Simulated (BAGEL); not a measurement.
**HF/3-21G (density fitting with qzvpp-jkfit) run of C2H3P (ethynylphosphane)**

Aim: the energy change on altering one bond length of C2H3P (ethynylphosphane) at HF/3-21G (density fitting with qzvpp-jkfit), from 2 runs. 

The calculation is run with BAGEL 1.2.2.

**1. Starting point**

C2H3P has 6 atoms, charge 0, and is taken as a singlet. As SMILES, `C#CP`. The shape is that of a GFN2-xTB optimisation.

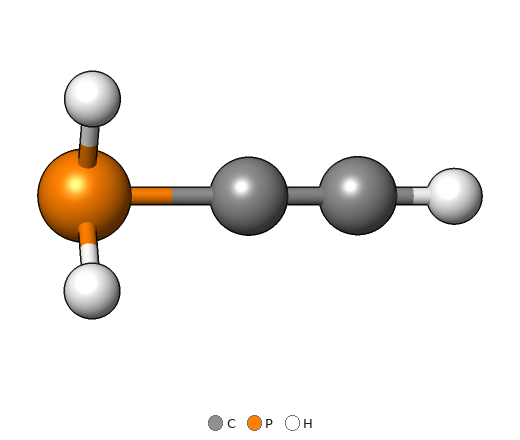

The structure, seen from a chosen angle (carbon grey, phosphorus orange, hydrogen white).

**2. The energy at HF/3-21G (density fitting with qzvpp-jkfit)**

The input, calc.json:

```json
{ "bagel": [

{
  "title": "molecule",
  "basis": "3-21g",
  "df_basis": "qzvpp-jkfit",
  "angstrom": true,
  "geometry": [
    { "atom": "C", "xyz": [   -1.317670,   -0.882830,   -0.123830 ] },
    { "atom": "C", "xyz": [   -0.242190,   -0.365280,    0.019160 ] },
    { "atom": "P", "xyz": [    1.392860,    0.234230,    0.296320 ] },
    { "atom": "H", "xyz": [   -2.272100,   -1.295750,   -0.273880 ] },
    { "atom": "H", "xyz": [    1.462050,    0.935690,   -0.914690 ] },
    { "atom": "H", "xyz": [    0.977060,    1.373930,    0.996910 ] }
  ]
},
{ "title": "hf" },
{ "title": "print", "file": "orbitals.molden", "orbitals": true }

]}
```

Command:

```console
BAGEL_NUM_THREADS=1 BAGEL calc.json > calc.out
```

What it wrote:

```text
* using 1 threads per process

  ===============================================================
  ===============================================================

  *** Geometry ***

  { "atom" : "C", "xyz" : [     -2.490035,     -1.668307,     -0.234005 ] },
  { "atom" : "C", "xyz" : [     -0.457673,     -0.690279,      0.036207 ] },
  { "atom" : "P", "xyz" : [      2.632124,      0.442631,      0.559964 ] },
  { "atom" : "H", "xyz" : [     -4.293647,     -2.448613,     -0.517558 ] },
  { "atom" : "H", "xyz" : [      2.762874,      1.768198,     -1.728514 ] },
  { "atom" : "H", "xyz" : [      1.846376,      2.596351,      1.883887 ] },

  Number of auxiliary basis functions:      332

  Since a DF basis is specified, we compute 2- and 3-index integrals:
    o Being stored without compression. Storage requirement is 0.004 GB

  Number of basis functions:       37
  Number of electrons      :       30

    * METHOD: MOLECULE                             0.07

  *** RHF ***

  === Nuclear Repulsion ===
    81.7574811408

      * DIIS with orbital gradients will be used.

  === RHF iteration (3-21g) ===
      0       -415.90557544          0.01781157           0.01
      1       -415.95667527          0.00554542           0.01
      2       -415.96119401          0.00213473           0.01
      3       -415.96186686          0.00093445           0.01
      4       -415.96196744          0.00011405           0.01
      5       -415.96197239          0.00003062           0.01
      6       -415.96197279          0.00001378           0.01
      7       -415.96197289          0.00000669           0.01
      8       -415.96197292          0.00000221           0.01
      9       -415.96197292          0.00000100           0.01
     10       -415.96197292          0.00000034           0.01
     11       -415.96197292          0.00000008           0.01
     12       -415.96197292          0.00000003           0.01
     13       -415.96197292          0.00000001           0.01
    * SCF iteration converged.

    * Permanent dipole moment:
           (    0.268750,    -0.229418,     0.119667) a.u.

    * METHOD: HF                                   0.17

    * METHOD: PRINT                                0.00

  ===============================================================
```

It took 0.4 s on 1 thread of Intel Xeon at 2.60GHz (Ice Lake), shared host; peak memory 0.082 GiB.

**3. The distorted shape**

The input, hf.json:

```json
{ "bagel": [

{
  "title": "molecule",
  "basis": "3-21g",
  "df_basis": "qzvpp-jkfit",
  "angstrom": true,
  "geometry": [
    { "atom": "C", "xyz": [   -1.328049,   -0.988055,    0.057833 ] },
    { "atom": "C", "xyz": [   -0.252569,   -0.470505,    0.200823 ] },
    { "atom": "P", "xyz": [    1.382481,    0.129005,    0.477983 ] },
    { "atom": "H", "xyz": [   -2.282479,   -1.400975,   -0.092217 ] },
    { "atom": "H", "xyz": [    1.462050,    0.935690,   -0.914690 ] },
    { "atom": "H", "xyz": [    0.966681,    1.268705,    1.178573 ] }
  ]
},
{ "title": "hf" },
{ "title": "print", "file": "orbitals.molden", "orbitals": true }

]}
```

Command:

```console
BAGEL_NUM_THREADS=1 BAGEL hf.json > hf.out
```

What it wrote:

```text
* using 1 threads per process

  ===============================================================
  ===============================================================

  *** Geometry ***

  { "atom" : "C", "xyz" : [     -2.509649,     -1.867153,      0.109289 ] },
  { "atom" : "C", "xyz" : [     -0.477286,     -0.889126,      0.379500 ] },
  { "atom" : "P", "xyz" : [      2.612510,      0.243784,      0.903257 ] },
  { "atom" : "H", "xyz" : [     -4.313260,     -2.647459,     -0.174265 ] },
  { "atom" : "H", "xyz" : [      2.762874,      1.768198,     -1.728514 ] },
  { "atom" : "H", "xyz" : [      1.826762,      2.397505,      2.227180 ] },

  Number of auxiliary basis functions:      332

  Since a DF basis is specified, we compute 2- and 3-index integrals:
    o Being stored without compression. Storage requirement is 0.004 GB

  Number of basis functions:       37
  Number of electrons      :       30

    * METHOD: MOLECULE                             0.07

  *** RHF ***

  === Nuclear Repulsion ===
    80.8893181888

      * DIIS with orbital gradients will be used.

  === RHF iteration (3-21g) ===
      0       -415.89706572          0.01770038           0.01
      1       -415.94764960          0.00563174           0.01
      2       -415.95231498          0.00210895           0.01
      3       -415.95298915          0.00094666           0.01
      4       -415.95309260          0.00011314           0.01
      5       -415.95309781          0.00003203           0.01
      6       -415.95309828          0.00001471           0.01
      7       -415.95309839          0.00000745           0.01
      8       -415.95309843          0.00000252           0.01
      9       -415.95309843          0.00000109           0.01
     10       -415.95309843          0.00000043           0.01
     11       -415.95309843          0.00000009           0.01
     12       -415.95309843          0.00000003           0.01
     13       -415.95309843          0.00000001           0.01
     14       -415.95309843          0.00000001           0.01
    * SCF iteration converged.

    * Permanent dipole moment:
           (    0.310385,    -0.172767,     0.025086) a.u.

    * METHOD: HF                                   0.18

    * METHOD: PRINT                                0.00

  ===============================================================
```

Run time: 0.42 s. Hardware: 1 thread of Intel Xeon at 2.60GHz (Ice Lake), shared host; peak memory 0.082 GiB.

**4. What came out**

Level: HF/3-21G (density fitting with qzvpp-jkfit).

```
                                                         quantity          value
                                        first shape: total energy  -415.96197 Eh
                                       first shape: dipole moment         0.95 D
                                         first shape: HOMO energy       -9.86 eV
                                         first shape: LUMO energy        4.24 eV
                                       first shape: HOMO–LUMO gap       14.10 eV
                                    distorted shape: total energy  -415.95310 Eh
                                   distorted shape: dipole moment         0.91 D
                                     distorted shape: HOMO energy       -9.88 eV
                                     distorted shape: LUMO energy        3.47 eV
                                   distorted shape: HOMO–LUMO gap       13.35 eV
energy change with the P3–H5 bond stretched from 1.401 to 1.611 Å       0.241 eV
```

What this shows: With the P3–H5 bond stretched from 1.401 to 1.611 Å the energy rises by 0.24 eV (23.3 kJ/mol). The first shape isn't relaxed at this level, so the change isn't measured from a minimum.
